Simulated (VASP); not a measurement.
# Sc on the Fe site in a supercell of Fe

How easily does Sc on the Fe site form in Fe? The host is relaxed first, then a supercell is run with and without the defect.

Method: PBEsol, spin-polarised from a ferromagnetic start (one magnetic atom a cell); plane waves and PAW (Fe), in the first sound run; inputs show where later runs differ, in VASP 6.6.1.

## 1. The host crystal

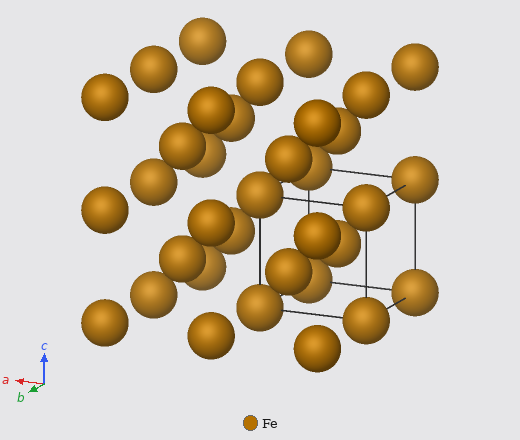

The cell as given, from a free direction (iron orange). 2×2×2 cells are drawn. This picture shows the conventional cell, with its axes. Some periodic images of atoms are drawn too.

## 2. The host at zero pressure

The later steps need the crystal at this functional's own lattice; a raised cutoff keeps the stress reliable while the cell changes.

Input file INCAR:

```
SYSTEM = Fe
PREC = Accurate
ENCUT = 350
EDIFF = 1E-06
NELM = 120
ISMEAR = 1
SIGMA = 0.15
LREAL = .FALSE.
ALGO = Normal
GGA = PS
NBANDS = 12
ISPIN = 2
MAGMOM = 3
LMAXMIX = 4
LORBIT = 11
LWAVE = .FALSE.
LCHARG = .FALSE.
KPAR = 8
IBRION = 2
NSW = 40
ISIF = 3
EDIFFG = -0.02
POTIM = 0.4
```

Input file POSCAR:

```
Fe
1.0
   -1.4350000000      1.4350000000      1.4350000000
    1.4350000000     -1.4350000000      1.4350000000
    1.4350000000      1.4350000000     -1.4350000000
Fe
1
Direct
    0.0000000000      0.0000000000      0.0000000000
```

Input file KPOINTS:

```
Automatic mesh
0
Gamma
16 16 16
0 0 0
```

The projector-augmented-wave data sets are Fe (PBE family, release 64).

On the command line:

```console
$ mpirun -np 8 vasp_std
```

Log:

```text
[banner, memory and clock lines left out]
running    8 mpi-ranks, on    1 nodes
 distrk:  each k-point on    1 cores,    8 groups
 distr:  one band on    1 cores,    1 groups

 POSCAR found type information on POSCAR Fe
 POSCAR found :  1 types and       1 ions
|                                                                             |
|           W    W    AA    RRRRR   N    N  II  N    N   GGGG   !!!           |
|           W    W   A  A   R    R  NN   N  II  NN   N  G    G  !!!           |
|           W    W  A    A  R    R  N N  N  II  N N  N  G       !!!           |
|           W WW W  AAAAAA  RRRRR   N  N N  II  N  N N  G  GGG   !            |
|           WW  WW  A    A  R   R   N   NN  II  N   NN  G    G                |
|           W    W  A    A  R    R  N    N  II  N    N   GGGG   !!!           |
|                                                                             |
|     For optimal performance we recommend to set                             |
|       NCORE = 2 up to number-of-cores-per-socket                            |
|     NCORE specifies how many cores store one orbital (NPAR=cpu/NCORE).      |
|     This setting can greatly improve the performance of VASP for DFT.       |
|     The default, NCORE=1 might be grossly inefficient on modern             |
|     multi-core architectures or massively parallel machines. Do your        |
|     Unfortunately you need to use the default for GW and RPA                |
|     calculations (for HF NCORE is supported but not extensively tested      |
|     yet).                                                                   |
|                                                                             |

|                                                                             |
|               ----> ADVICE to this user running VASP <----                  |
|                                                                             |
|     You enforced a specific xc type in the INCAR file but a different       |
|     [... a line on the potential file left out ...]
|     I HOPE YOU KNOW WHAT YOU ARE DOING!                                     |
|                                                                             |

 LDA part: xc-table for (Slater+PW92), standard interpolation
 POSCAR, INCAR and KPOINTS ok, starting setup
 FFT: planning ... GRIDC
 FFT: planning ... GRID_SOFT
 FFT: planning ... GRID
 WAVECAR not read
 entering main loop
       N       E                     dE             d eps       ncg     rms          rms(c)
DAV:   1     0.135382431845E+02    0.13538E+02   -0.30293E+03  7760   0.585E+02
DAV:   2    -0.945728048238E+01   -0.22996E+02   -0.21039E+02  7272   0.109E+02
DAV:   3    -0.996253797881E+01   -0.50526E+00   -0.50319E+00  8124   0.185E+01
DAV:   4    -0.996419268583E+01   -0.16547E-02   -0.16546E-02  7712   0.956E-01
DAV:   5    -0.996420326453E+01   -0.10579E-04   -0.10578E-04  8104   0.782E-02    0.115E+01
DAV:   6    -0.897274313365E+01    0.99146E+00   -0.12386E+01  7804   0.449E+01    0.604E+00
DAV:   7    -0.888199762687E+01    0.90746E-01   -0.87433E-01  8048   0.114E+01    0.339E+00
DAV:   8    -0.887540950911E+01    0.65881E-02   -0.65088E-03  8328   0.492E-01    0.134E+00
DAV:   9    -0.886721926756E+01    0.81902E-02   -0.71485E-03  9200   0.433E-01    0.337E-01
DAV:  10    -0.886725869789E+01   -0.39430E-04   -0.11131E-03  7756   0.292E-01    0.108E-01
DAV:  11    -0.886733032179E+01   -0.71624E-04   -0.92608E-05  7944   0.101E-01    0.373E-02
DAV:  12    -0.886733098880E+01   -0.66701E-06   -0.27069E-06  5412   0.181E-02
   1 F= -.88673310E+01 E0= -.88676341E+01  d E =-.886733E+01  mag=     2.2781
 curvature:   0.00 expect dE= 0.000E+00 dE for cont linesearch  0.000E+00
 trial: gam= 0.00000 g(F)=  0.106E-62 g(S)=  0.157E+00 ort = 0.000E+00 (trialstep = 0.100E+01)
 search vector abs. value=  0.157E+00
 bond charge predicted
       N       E                     dE             d eps       ncg     rms          rms(c)
DAV:   1    -0.103178403225E+02   -0.14505E+01   -0.25272E+01  7880   0.706E+01    0.119E+01
DAV:   2    -0.897521562438E+01    0.13426E+01   -0.87349E+00  7808   0.392E+01    0.834E+00
DAV:   3    -0.892989647841E+01    0.45319E-01   -0.26200E-01  8012   0.683E+00    0.383E+00
DAV:   4    -0.891534119006E+01    0.14555E-01   -0.48965E-03  7788   0.655E-01    0.778E-01
DAV:   5    -0.890376697061E+01    0.11574E-01   -0.15910E-02  8096   0.815E-01    0.143E-01
DAV:   6    -0.890383098885E+01   -0.64018E-04   -0.69408E-04  8116   0.286E-01    0.701E-02
DAV:   7    -0.890382385546E+01    0.71334E-05   -0.24398E-05  7384   0.581E-02    0.327E-02
DAV:   8    -0.890382784640E+01   -0.39909E-05   -0.54895E-06  7680   0.287E-02    0.897E-03
DAV:   9    -0.890382728751E+01    0.55889E-06   -0.40945E-07  4264   0.627E-03
   2 F= -.89038273E+01 E0= -.89034881E+01  d E =-.364963E-01  mag=     2.0205
[...]
3 F= -.89207162E+01 E0= -.89205486E+01  d E =-.533852E-01  mag=     2.1043
 curvature:  -0.30 expect dE=-0.340E-04 dE for cont linesearch -0.340E-04
 ZBRENT: interpolating
 opt :   0.6671  next Energy=    -8.920746 (dE=-0.534E-01)
 bond charge predicted
       N       E                     dE             d eps       ncg     rms          rms(c)
DAV:   1    -0.892103987363E+01   -0.32354E-03   -0.51744E-03  7796   0.107E+00    0.165E-01
DAV:   2    -0.892077682499E+01    0.26305E-03   -0.24280E-03  7852   0.598E-01    0.137E-01
DAV:   3    -0.892075670850E+01    0.20116E-04   -0.11548E-04  8032   0.140E-01    0.534E-02
DAV:   4    -0.892075430414E+01    0.24044E-05   -0.14835E-06  6724   0.162E-02    0.112E-02
DAV:   5    -0.892075263773E+01    0.16664E-05   -0.30385E-06  7444   0.135E-02    0.179E-03
DAV:   6    -0.892075244277E+01    0.19497E-06   -0.57105E-08  3568   0.201E-03
   4 F= -.89207524E+01 E0= -.89205897E+01  d E =-.534215E-01  mag=     2.1008
 curvature:  -0.26 expect dE=-0.605E-06 dE for cont linesearch -0.605E-06
 trial: gam=-0.00384 g(F)=  0.194E-64 g(S)=  0.233E-05 ort = 0.605E-03 (trialstep = 0.933E+00)
 search vector abs. value=  0.135E-09
 reached required accuracy - stopping structural energy minimisation
```

Run time: 5.2 s. Hardware: 8 MPI ranks of Intel Xeon Platinum 8488C (Sapphire Rapids), shared host; peak memory 1.1 GiB; 37 s of CPU time.

Lines that name or quote the potential files are left out of all logs, and their timing lines are given in words.

Parts of OUTCAR (step 2):

```text
ion  position               nearest neighbor table
   1  0.000  0.000  0.000-

  LATTYP: Found a body centered cubic cell.
 ALAT       =     2.8700000000

 Subroutine GETGRP returns: Found 48 space group operations
 (whereof 48 operations were pure point group operations)

The static configuration has the point symmetry O_h .

 Found    145 irreducible k-points:

   k-points           NKPTS =    145   k-points in BZ     NKDIM =    145   number of bands    NBANDS=     12

   dimension x,y,z NGX =    16 NGY =   16 NGZ =   16
   dimension x,y,z NGXF=    32 NGYF=   32 NGZF=   32

   ENCUT  =  350.0 eV  25.72 Ry    5.07 a.u.   3.79  3.79  3.79*2*pi/ulx,y,z

   NELECT =       8.0000    total number of electrons

 k-points in reciprocal lattice and weights: Automatic mesh
   0.00000000  0.00000000  0.00000000       0.000
   0.06250000  0.00000000  0.00000000       0.003
   0.12500000  0.00000000  0.00000000       0.003
   0.18750000  0.00000000  0.00000000       0.003
   0.25000000  0.00000000  0.00000000       0.003
   0.31250000  0.00000000  0.00000000       0.003
   0.37500000  0.00000000  0.00000000       0.003
   0.43750000  0.00000000  0.00000000       0.003
   0.50000000  0.00000000  0.00000000       0.001
[...]
0.50000000  0.50000000  0.43750000       0.003
   0.50000000  0.50000000  0.50000000       0.000

 average (electrostatic) potential at core
       1 -42.7107

 E-fermi :   6.2423

 spin component 1
 k-point     1 :       0.0000    0.0000    0.0000
  band No.  band energies     occupation
    ...
      2       3.8026      1.00000
      3       3.8026      1.00000
      4       3.8026      1.00000
      5       5.1988      1.00000
      6       5.1988      1.00000
      7      31.6436      0.00000
      8      31.6436      0.00000
      9      31.6436      0.00000
     10      37.1010      0.00000
     11      37.1010      0.00000
    ...

 k-point     2 :       0.0625    0.0000    0.0000
  band No.  band energies     occupation
    ...
      2       3.7540      1.00000
      3       3.7985      1.00000
      4       3.8970      1.00000
      5       5.1496      1.00000
      6       5.2027      1.00000
      7      30.6169      0.00000
      8      31.4185      0.00000
      9      31.5521      0.00000
     10      36.5075      0.00000
     11      37.5233      0.00000
    ...

 k-point     3 :       0.1250    0.0000    0.0000
  band No.  band energies     occupation
    ...
      2       3.6172      1.00000
      3       3.7690      1.00000
      4       4.1715      1.00000
      5       5.0433      1.00000
      6       5.2156      1.00000
      7      28.3108      0.00000
      8      30.6055      0.00000
      9      31.3286      0.00000
     10      35.3797      0.00000
     11      36.1718      0.00000
    ...

 k-point     4 :       0.1875    0.0000    0.0000
  band No.  band energies     occupation
    ...
      2       3.4174      1.00000
      3       3.6920      1.00000
      4       4.5994      1.00000
      5       4.9757      1.00000
      6       5.2403      1.00000
      7      25.4995      0.00000
      8      29.3076      0.00000
      9      31.0668      0.00000
     10      33.2508      0.00000
     11      35.2420      0.00000
    ...

 k-point     5 :       0.2500    0.0000    0.0000
  band No.  band energies     occupation
    ...
      2       3.1879      1.00000
      3       3.6508      1.00000
      4       5.0040      1.00000
      5       5.1332      1.00000
      6       5.2765      1.00000
      7      22.5423      0.00000
      8      27.9153      0.00000
      9      30.8273      0.00000
     10      31.3073      0.00000
     11      34.6936      0.00000
    ...

 k-point     6 :       0.3125    0.0000    0.0000
  band No.  band energies     occupation
    ...
      2       2.9651      1.00000
      3       3.9274      1.00000
      4       5.1074      1.00000
      5       5.3215      1.00000
      6       5.7049      1.00000
      7      19.6493      0.00000
      8      26.6812      0.00000
      9      29.6296      0.00000
     10      30.6378      0.00000
     11      34.4590      0.00000
    ...

  Total       -0.0044837     -0.0044837     -0.0044837      0.0000000      0.0000000     -0.0000000
  in kB       -0.6658858     -0.6658858     -0.6658858      0.0000000      0.0000000     -0.0000000
  external PRESSURE =      -0.6658858 kB  Pullay stress =       0.0000000 kB

  energy-cutoff  :      350.00
  volume of cell :       10.79
      direct lattice vectors                 reciprocal lattice vectors
    -1.391969978  1.391969978  1.391969978     0.000000000  0.359203149  0.359203149
     1.391969978 -1.391969978  1.391969978     0.359203149  0.000000000  0.359203149
     1.391969978  1.391969978 -1.391969978     0.359203149  0.359203149  0.000000000

 POSITION                                       TOTAL-FORCE (eV/Angst)
 -----------------------------------------------------------------------------------
      0.00000      0.00000      0.00000        -0.000000      0.000000     -0.000000
 -----------------------------------------------------------------------------------
    total drift:                                0.000000      0.000000     -0.000000

  FREE ENERGIE OF THE ION-ELECTRON SYSTEM (eV)
  ---------------------------------------------------
  free  energy   TOTEN  =        -8.9207524428 eV

  energy  without entropy=       -8.9202640649  energy(sigma->0) =       -8.92058965

 reached required accuracy - stopping structural energy minimisation

 total charge
# of ion       s       p       d       tot
------------------------------------------
    1        0.513   0.592   6.278   7.383

 magnetization (x)
# of ion       s       p       d       tot
------------------------------------------
    1       -0.013  -0.047   2.139   2.080

[... 6 further parts left out ...]
```

CONTCAR:

```
Fe
   1.00000000000000
    -1.3919699782066437    1.3919699782066437    1.3919699782066437
     1.3919699782066437   -1.3919699782066437    1.3919699782066437
     1.3919699782066437    1.3919699782066437   -1.3919699782066437
  Fe
     1
Direct
     0.0000000000000000    0.0000000000000000    0.0000000000000000
```

The cell holds one magnetic atom, so no antiferromagnetic order fits into it. LASPH is off, so gradient terms of the non-spherical density inside the spheres are left out; for open d or f shells this can shift gaps and moments. The PAW data sets were made with PBE, which is usual practice but a small mismatch for other functionals. After so large a change of volume the plane waves of the start cell no longer fit, so the final stress carries a basis-set error. The run keeps the 48 symmetry operations of its start, so it cannot find a distortion of lower symmetry.

Step by step:

```tsv
step	energy less that of the first step (eV)	largest force (eV/Å)	pressure (GPa)	volume (Å³)
1	0.0000	0.0000	-15.79	11.82
2	-0.0365	0.0000	11.61	10.30
3	-0.0534	0.0000	-0.46	10.81
4	-0.0534	0.0000	-0.07	10.79
```

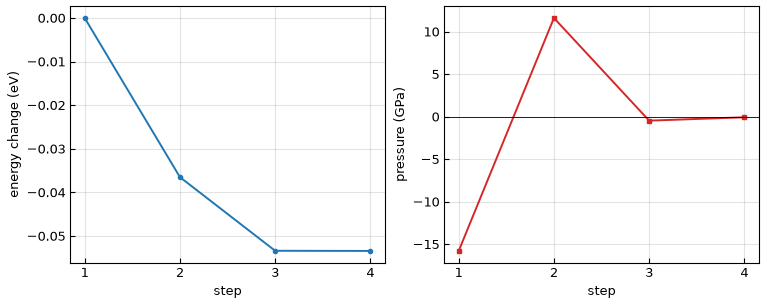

Energy and pressure along the relaxation.

```tsv
conventional cell, symmetrised	before	after	change
a (Å)	2.870	2.784	-3.0 %
b (Å)	2.870	2.784	-3.0 %
c (Å)	2.870	2.784	-3.0 %
volume (Å³/atom)	11.82	10.79	-8.7 %
```

Final coordinates:

```xyz
1
Lattice="-1.3920 1.3920 1.3920 1.3920 -1.3920 1.3920 1.3920 1.3920 -1.3920" Properties=species:S:1:pos:R:3 pbc="T T T"
Fe    0.0000    0.0000    0.0000
```

This step gave:

| Item | Value |
| --- | --- |
| electronic steps | 36 |
| electrons | 8 |
| free energy (TOTEN) | -8.921 eV |
| energy at zero smearing | -8.921 eV |
| Fermi energy | 6.242 eV |
| moment of the cell, from the last line of the log | 2.1 μB |
| metallic | yes |

Spin moment in the PAW sphere by atom:

```tsv
atom	spin moment in the PAW sphere (μB)
Fe1	2.08
```

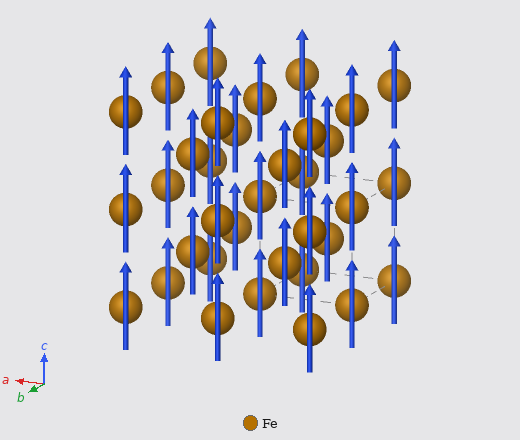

Spin moment in the PAW sphere as arrows, the longest 2.08 μB. Up and down stand for the sign. Arrows give size and sign along the axis of quantisation, drawn up and down the page. 2×2×2 conventional cells are drawn. Some periodic images of atoms are drawn too.

The run ended after 4 ionic steps, 0.053 eV below its first step, once forces and stress met EDIFFG = -0.02.

(Part 1 of 5 ends here.)

[Lines on the potential files, build, host, timing and source positions are cut from VASP's logs without a mark.]

[Logs are printed without paths, hosts, clocks, repeated set-up lines and the standing remarks that a program may print on its own settings, such as how far it seeks lower states.]

[Hosts, paths, dates, database ids (printed as entryN), source tags and the programs' standing remarks are cut or masked in the printed files.]

[Runs that stopped without an error message from VASP are left out.]

[In band tables of VASP the shares of atoms and orbitals are scaled to a sum of 1 inside the atoms' spheres.]
